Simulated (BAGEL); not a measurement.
# HF/6-31G(d) (density fitting with qzvpp-jkfit, spherical functions) run of CH2GaNO (SMILES [H][Ga]([H])[N]=C=O)

Aim: the vertical ionisation energy of CH2GaNO at HF/6-31G* (density fitting with qzvpp-jkfit, spherical functions), from 2 runs. 

Program for the calculation: BAGEL 1.2.2.

8 further runs of the same task are left out: 6 that didn't finish, 2 set aside as unsound or not needed.

### Step 1. The system as given

CH2GaNO has 6 atoms, charge 0, and is taken as a singlet. As SMILES, `[H][Ga]([H])[N]=C=O`. Geometry: a GFN2-xTB relaxation, a rough one for these elements and not checked as a minimum.

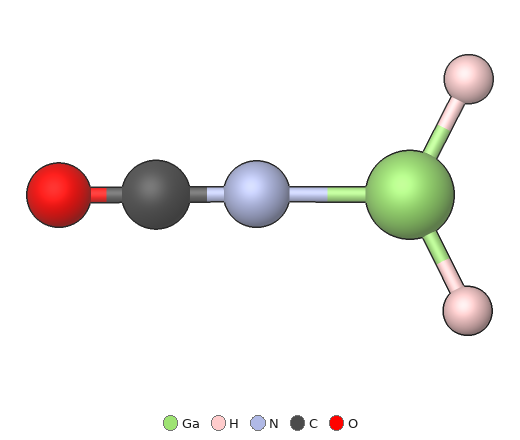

The structure, seen from a chosen angle (gallium green, hydrogen pink, nitrogen light blue, carbon dark grey, oxygen red).

### Step 2. A single-point energy at HF/6-31G(d) (density fitting with qzvpp-jkfit, spherical functions)

hf.json reads:

```json
{ "bagel" : [

{
  "title" : "molecule",
  "basis" : "6-31gs.json",
  "df_basis" : "qzvpp-jkfit",
  "angstrom" : true,
  "geometry" : [
    { "atom" : "Ga", "xyz" : [       0.634050,       1.100680,      -0.000710 ] },
    { "atom" : "H", "xyz" : [       2.176110,       1.007170,       0.048140 ] },
    { "atom" : "H", "xyz" : [      -0.210390,       2.394530,      -0.031980 ] },
    { "atom" : "N", "xyz" : [      -0.282780,      -0.472230,      -0.021410 ] },
    { "atom" : "C", "xyz" : [      -0.872970,      -1.513430,      -0.004830 ] },
    { "atom" : "O", "xyz" : [      -1.444020,      -2.516730,       0.010780 ] }
  ]
},

{ "title" : "hf" },

{ "title" : "print", "file" : "orbitals.molden", "orbitals" : true }

]}
```

The basis set 6-31G* is read from a file made from the Basis Set Exchange's data (not shown).

Command:

```sh
$ BAGEL_NUM_THREADS=1 BAGEL hf.json > hf.out
```

Standard output:

```text
* using 1 threads per process

  ===============================================================
  ===============================================================

  *** Geometry ***

  { "atom" : "Ga", "xyz" : [      1.198181,      2.079984,     -0.001342 ] },
  { "atom" : "H", "xyz" : [      4.112252,      1.903275,      0.090971 ] },
  { "atom" : "H", "xyz" : [     -0.397579,      4.525006,     -0.060433 ] },
  { "atom" : "N", "xyz" : [     -0.534377,     -0.892385,     -0.040459 ] },
  { "atom" : "C", "xyz" : [     -1.649674,     -2.859968,     -0.009127 ] },
  { "atom" : "O", "xyz" : [     -2.728802,     -4.755930,      0.020371 ] },

  Number of auxiliary basis functions:      531

  Since a DF basis is specified, we compute 2- and 3-index integrals:
    o Being stored without compression. Storage requirement is 0.026 GB

  Number of basis functions:       78
  Number of electrons      :       54

    * METHOD: MOLECULE                             0.30

  *** RHF ***

  === Nuclear Repulsion ===
   207.5974570680

      * DIIS with orbital gradients will be used.

  === RHF iteration (6-31gs.json) ===
      0      -2091.14281916          0.01970196           0.08
      1      -2091.27374587          0.01301116           0.07
      2      -2091.33134818          0.00157106           0.07
      3      -2091.33263296          0.00066720           0.07
      4      -2091.33281818          0.00019035           0.07
      5      -2091.33283405          0.00005008           0.07
      6      -2091.33283593          0.00001672           0.07
      7      -2091.33283635          0.00000677           0.08
      8      -2091.33283641          0.00000370           0.08
      9      -2091.33283643          0.00000169           0.08
     10      -2091.33283644          0.00000069           0.08
     11      -2091.33283644          0.00000031           0.08
     12      -2091.33283644          0.00000012           0.08
     13      -2091.33283644          0.00000003           0.08
     14      -2091.33283644          0.00000002           0.08
     15      -2091.33283644          0.00000001           0.08
    * SCF iteration converged.

    * Permanent dipole moment:
           (   -0.606732,    -1.044474,    -0.003220) a.u.

    * METHOD: HF                                   1.45

    * METHOD: PRINT                                0.02

  ===============================================================
```

Run time: 1.9 s. Hardware: 1 thread of Arm Neoverse V1, shared host; peak memory 0.13 GiB.

### Step 3. The doublet cation

input.json reads:

```json
{ "bagel" : [

{
  "title" : "molecule",
  "basis" : "6-31gs.json",
  "df_basis" : "qzvpp-jkfit",
  "angstrom" : true,
  "geometry" : [
    { "atom" : "Ga", "xyz" : [    0.634050,    1.100680,   -0.000710 ] },
    { "atom" : "H", "xyz" : [    2.176110,    1.007170,    0.048140 ] },
    { "atom" : "H", "xyz" : [   -0.210390,    2.394530,   -0.031980 ] },
    { "atom" : "N", "xyz" : [   -0.282780,   -0.472230,   -0.021410 ] },
    { "atom" : "C", "xyz" : [   -0.872970,   -1.513430,   -0.004830 ] },
    { "atom" : "O", "xyz" : [   -1.444020,   -2.516730,    0.010780 ] }
  ]
},
{
  "title" : "uhf",
  "charge" : 1,
  "nopen" : 1
},
{
  "title" : "print",
  "file" : "orbitals.molden",
  "orbitals" : true
}

]}
```

The basis set 6-31G* is read from a file made from the Basis Set Exchange's data (not shown).

Command:

```sh
$ BAGEL_NUM_THREADS=1 BAGEL input.json > input.out
```

Standard output:

```text
* using 1 threads per process

  ===============================================================
  ===============================================================

  *** Geometry ***

  { "atom" : "Ga", "xyz" : [      1.198181,      2.079984,     -0.001342 ] },
  { "atom" : "H", "xyz" : [      4.112252,      1.903275,      0.090971 ] },
  { "atom" : "H", "xyz" : [     -0.397579,      4.525006,     -0.060433 ] },
  { "atom" : "N", "xyz" : [     -0.534377,     -0.892385,     -0.040459 ] },
  { "atom" : "C", "xyz" : [     -1.649674,     -2.859968,     -0.009127 ] },
  { "atom" : "O", "xyz" : [     -2.728802,     -4.755930,      0.020371 ] },

  Number of auxiliary basis functions:      531

  Since a DF basis is specified, we compute 2- and 3-index integrals:
    o Being stored without compression. Storage requirement is 0.026 GB

  Number of basis functions:       78
  Number of electrons      :       54

    * METHOD: MOLECULE                             0.32

  *** Open-shell HF ***

  === Nuclear Repulsion ===
   207.5974570680

      * DIIS with orbital gradients will be used.

  === UHF iteration (6-31gs.json) ===
      0      -2090.67959421          0.04164347           0.15
      1      -2090.81433967          0.03498515           0.14
      2      -2090.87690919          0.02600902           0.14
      3      -2090.94781576          0.00299397           0.14
      4      -2090.95446405          0.00303647           0.14
      5      -2090.95991075          0.00267870           0.14
      6      -2090.96176219          0.00267608           0.15
      7      -2090.97220769          0.00235849           0.14
      8      -2090.98073799          0.00529433           0.15
      9      -2090.98396574          0.00140869           0.14
     10      -2090.98418418          0.00201464           0.14
     11      -2090.98587746          0.00135102           0.14
     12      -2090.98718349          0.00021918           0.15
     13      -2090.98725430          0.00014258           0.14
     14      -2090.98726720          0.00010499           0.15
     15      -2090.98730198          0.00003921           0.15
     16      -2090.98730436          0.00001030           0.14
     17      -2090.98730450          0.00000521           0.15
     18      -2090.98730456          0.00000209           0.14
     19      -2090.98730462          0.00000074           0.15
     20      -2090.98730463          0.00000059           0.14
     21      -2090.98730464          0.00000027           0.14
     22      -2090.98730464          0.00000015           0.14
     23      -2090.98730464          0.00000012           0.14
     24      -2090.98730464          0.00000009           0.14
     25      -2090.98730464          0.00000009           0.14
     26      -2090.98730464          0.00000008           0.14
     27      -2090.98730464          0.00000008           0.14
     28      -2090.98730464          0.00000008           0.14
     29      -2090.98730464          0.00000007           0.15
     30      -2090.98730464          0.00000005           0.14
     31      -2090.98730464          0.00000003           0.14
     32      -2090.98730464          0.00000001           0.14
     33      -2090.98730464          0.00000001           0.14
    * SCF iteration converged.

    * S^2 (UHF) is 0.8926

    * Permanent dipole moment:
           (    0.429034,     0.746644,     0.001029) a.u.

    * METHOD: UHF                                  5.14

    * METHOD: PRINT                                0.02

  ===============================================================
```

Wall time 5.7 s (1 thread of Arm Neoverse V1, shared host); peak memory 0.13 GiB.

### Step 4. Results

Level: HF/6-31G* (density fitting with qzvpp-jkfit, spherical functions).

```
                                          quantity           value
                     singlet CH2GaNO: total energy  -2091.33284 Eh
                    singlet CH2GaNO: dipole moment          3.07 D
                      singlet CH2GaNO: HOMO energy       -11.22 eV
                      singlet CH2GaNO: LUMO energy         0.85 eV
                    singlet CH2GaNO: HOMO–LUMO gap        12.07 eV
                      doublet cation: total energy  -2090.98730 Eh
                              doublet cation: ⟨S²⟩           0.893
vertical ionisation energy (to the doublet cation)        9.402 eV
```

The vertical ionisation energy comes to 9.40 eV (907 kJ/mol). The negative HOMO energy of the first species, 11.22 eV, lies 1.82 eV above that difference. ⟨S²⟩ (doublet cation) is 0.89 where a pure doublet has 0.75: the reference is spin-contaminated.
